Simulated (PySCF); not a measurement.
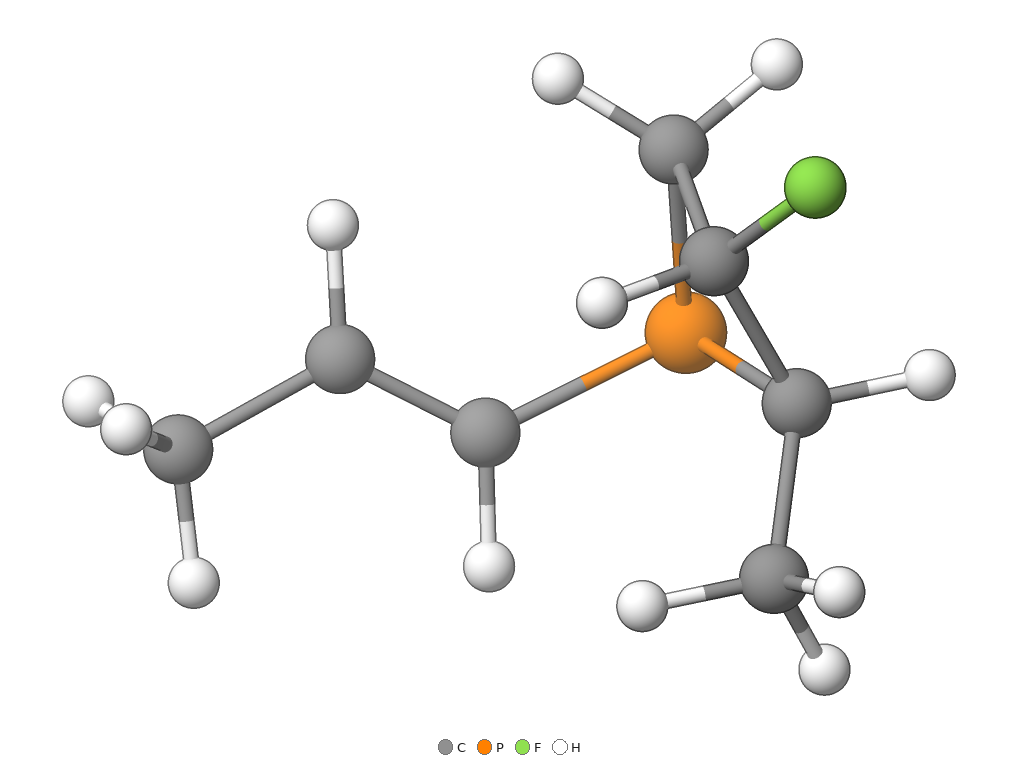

Computed geometry: GFN2-xTB optimisation. No frequency run is at hand to confirm it as a minimum. Properties computed with PBE0/pcSseg-1, gas phase (PySCF 2.14.0).

Q: What is the dipole moment?

A: 2.06 D.

Q: What is the HOMO energy (Kohn–Sham orbital)?

A: −6.40 eV.

Q: What is the LUMO energy (Kohn–Sham orbital)?

A: −0.11 eV.

The geometry is semi-empirical. Around P such bond lengths and angles can be off by a tenth of an ångström or more and by several degrees, and values that hang on the shape move with them.

Time and hardware: the PBE0/pcSseg-1 NMR shielding run behind this (21 atoms in its input) took 1.9 min (wall time) on one thread (processor not recorded).
